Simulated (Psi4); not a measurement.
Property calculation of AlH3Br (charge −1)

AlH3Br, charge −1, computed with MN15/6-311G**, RKS, DKH2 (Psi4 1.11).

The run did not end well. The geometry comes from this level: GFN2-xTB.

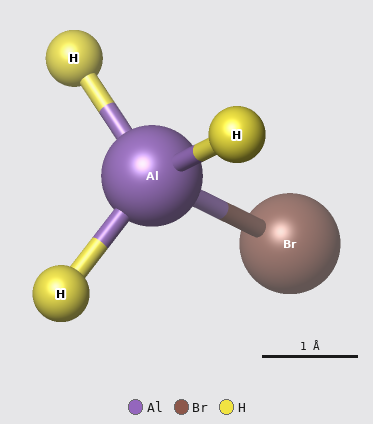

**Figure 1.** The structure as given in the input (ball-and-stick view, seen at a tilt). Sticks mark near contacts. Bond lengths as drawn: Al–Br 2.30 Å and Al–H 1.60 Å.

## Input file (albrh3.py)
```python
import psi4

psi4.set_memory(1600000000)
psi4.set_num_threads(1)
psi4.core.set_output_file('albrh3.out', False)

geom = psi4.geometry("""
-1 1
Al
Br 1 2.304403
H 1 1.604056 2 106.94297
H 1 1.603931 3 111.96225 2 116.73852
H 1 1.604055 4 111.90552 3 -126.52665
symmetry c1
""")

options = {'basis': '6-311G**', 'reference': 'rks', 'scf_type': 'df', 'diis': False, 'maxiter': 60, 'relativistic': 'dkh', 'dkh_order': 2}
psi4.set_options(options)

E, wfn = psi4.energy("mn15", return_wfn=True)
psi4.oeprop(wfn, "LOWDIN_CHARGES", "WIBERG_LOWDIN_INDICES")
print('E =', round(E, 9))
```

Hardware: 1 thread of Intel Xeon (Sapphire Rapids), 64 GiB of memory available, shared host.

Launched with:
```bash
python albrh3.py
```

## What the program printed
```
Relativistic analytic gradients are not implemented yet, re-routing to finite differences.

   => Loading Basis Set <=

    Name: 6-311G**
    Role: ORBITAL
    Keyword: BASIS

         ---------------------------------------------------------
                                   SCF
                              RKS Reference
                        1 Threads,   1525 MiB Core
         ---------------------------------------------------------

  ==> Geometry <==

    Molecular point group: c1
    Full point group: C1

    Geometry (in Angstrom), charge = -1, multiplicity = 1:

       Center              X                  Y                   Z               Mass
    ------------   -----------------  -----------------  -----------------  -----------------
         AL          -0.000010343683     0.000011415231    -1.656667681778    26.981538530000
         BR          -0.000010343683     0.000011415231     0.647735318222    78.918337600000
         H           -0.000010343683     1.534443842015    -2.124121186172     1.007825032230
         H           -1.328481433373    -0.768853566237    -2.122077025144     1.007825032230
         H            1.329578666906    -0.766789761344    -2.122716457711     1.007825032230

  Running in c1 symmetry.

  Rotational constants: A =      2.36713  B =      0.13557  C =      0.13556 [cm^-1]
  Rotational constants: A =  70964.68664  B =   4064.20404  C =   4064.07579 [MHz]
  Nuclear repulsion =  135.491164928514365

  Charge       = -1
  Multiplicity = 1
  Electrons    = 52
  Nalpha       = 26
  Nbeta        = 26

  ==> Algorithm <==

  SCF Algorithm Type is DF.
  DIIS disabled.
  MOM disabled.
  Fractional occupation disabled.
  Guess Type is SAD.
  Energy threshold   = 1.00e-06
  Density threshold  = 1.00e-06
  Integral threshold = 1.00e-12

  ==> Primary Basis <==

  Basis Set: 6-311G**
    Blend: 6-311G**
    Number of shells: 42
    Number of basis functions: 88
    Number of Cartesian functions: 92
    Spherical Harmonics?: true
    Max angular momentum: 2

  ==> DFT Potential <==

   => LibXC <=

    Version 7.1.2

   => Composite Functional: MN15 <=

   MN15 Hybrid Meta-GGA Exchange-Correlation Functional

    Deriv               =              1
    GGA                 =           TRUE
    Meta                =           TRUE

    Exchange Hybrid     =           TRUE
    MP2 Hybrid          =          FALSE

   => Exchange Functionals <=

    1.0000   XC_HYB_MGGA_X_MN15

   => Exact (HF) Exchange <=

    0.4400               HF

   => Correlation Functionals <=

    1.0000   XC_MGGA_C_MN15

   => LibXC Density Thresholds  <==

    XC_MGGA_C_MN15:  1.00E-15
    XC_HYB_MGGA_X_MN15:  1.00E-15

   => Molecular Quadrature <=

    Radial Scheme          =       TREUTLER
    Pruning Scheme         =           NONE
    Nuclear Scheme         =       TREUTLER

    Blocking Scheme        =         OCTREE
    BS radius alpha        =              1
    Pruning alpha          =              1
    Radial Points          =             75
    Spherical Points       =            302
    Total Points           =         109429
    Total Blocks           =            890
    Max Points             =            256
    Max Functions          =             82
    Weights Tolerance      =       1.00E-15

   => Loading Basis Set <=

    Name: (6-311G** AUX)
    Role: JKFIT
    Keyword: DF_BASIS_SCF

   => Loading Basis Set <=

    Name: (6-311G** AUX)
    Role: DECON
    Keyword: BASIS_RELATIVISTIC

  ==> Integral Setup <==

  DFHelper Memory: AOs need 0.026 GiB; user supplied 0.676 GiB.
  SCF_SUBTYPE=INCORE selected. In-core MEM_DF algorithm will be used.
  Using in-core AOs.

  ==> MemDFJK: Density-Fitted J/K Matrices <==

    J tasked:                   Yes
    K tasked:                   Yes
    wK tasked:                   No
    Memory [MiB]:               692
    Algorithm:                 Core
    Schwarz Cutoff:           1E-12
    Mask sparsity (%):       4.8295
    Fitting Condition:        1E-10

   => Auxiliary Basis Set <=

  Basis Set: (6-311G** AUX)
    Blend: CC-PVTZ-JKFIT
    Number of shells: 118
    Number of basis functions: 418
    Number of Cartesian functions: 519
    Spherical Harmonics?: true
    Max angular momentum: 4

  Cached 100.0% of DFT collocation blocks in 0.441 [GiB].

    Computing 2-order Douglas-Kroll-Hess integrals.
    Adding Douglas-Kroll-Hess corrections to the potential integrals.
  Minimum eigenvalue in the overlap matrix is 8.1792817643E-03.
  Reciprocal condition number of the overlap matrix is 1.7716732365E-03.
    Using symmetric orthogonalization.

  ==> Pre-Iterations <==

  SCF Guess: Superposition of Atomic Densities via on-the-fly atomic UHF (no occupation information).

   -------------------------
    Irrep   Nso     Nmo
   -------------------------
     A         88      88
   -------------------------
    Total      88      88
   -------------------------

  ==> Iterations <==

                           Total Energy        Delta E     RMS |[F,P]|

   @DF-RKS iter SAD: -2840.12681252429866   -2.84013e+03   0.00000e+00
   @DF-RKS iter   1: -2845.67898637004146   -5.55217e+00   5.36023e-02 ADIIS
   @DF-RKS iter   2: -2845.53431851816867    1.44668e-01   3.67872e-02 ADIIS
   @DF-RKS iter   3: -2846.44094651134128   -9.06628e-01   1.59215e-03 ADIIS
   @DF-RKS iter   4: -2846.44200522829260   -1.05872e-03   5.81956e-04 ADIIS
   @DF-RKS iter   5: -2846.44271505496818   -7.09827e-04   1.13331e-04 ADIIS
   @DF-RKS iter   6: -2846.44272772389422   -1.26689e-05   5.48063e-05
   @DF-RKS iter   7: -2846.44273049085086   -2.76696e-06   3.13037e-05
   @DF-RKS iter   8: -2846.44273119818445   -7.07334e-07   2.16178e-05
   @DF-RKS iter   9: -2846.44273148666844   -2.88484e-07   1.57024e-05
[... 41 lines of further cycles ...]
   @DF-RKS iter  51: -2846.44273176865227    8.78299e-09   7.97596e-06
   @DF-RKS iter  52: -2846.44273175791159    1.07407e-08   8.82351e-06
   @DF-RKS iter  53: -2846.44273174476348    1.31481e-08   9.76148e-06
   @DF-RKS iter  54: -2846.44273172867406    1.60894e-08   1.07987e-05
   @DF-RKS iter  55: -2846.44273170897532    1.96987e-08   1.19467e-05
   @DF-RKS iter  56: -2846.44273168488007    2.40952e-08   1.32160e-05
   @DF-RKS iter  57: -2846.44273165537788    2.95022e-08   1.46210e-05
   @DF-RKS iter  58: -2846.44273161928868    3.60892e-08   1.61744e-05
   @DF-RKS iter  59: -2846.44273157509861    4.41901e-08   1.78941e-05
   @DF-RKS iter  60: -2846.44273152104688    5.40517e-08   1.97950e-05

PsiException: Could not converge SCF iterations in 60 iterations.

  Failed to converge.
```

## Outcome

| quantity | value |
| --- | --- |
| outcome | not converged |
| wall time | 25 s |
| peak memory | 0.69 GiB |

## Diagnosis

Settings chosen away from the usual ones: diis set to false. The run did not converge: “psi4.driver.p4util.exceptions.SCFConvergenceError: Could not converge SCF iterations in 60 iterations.” Its last values are not results.
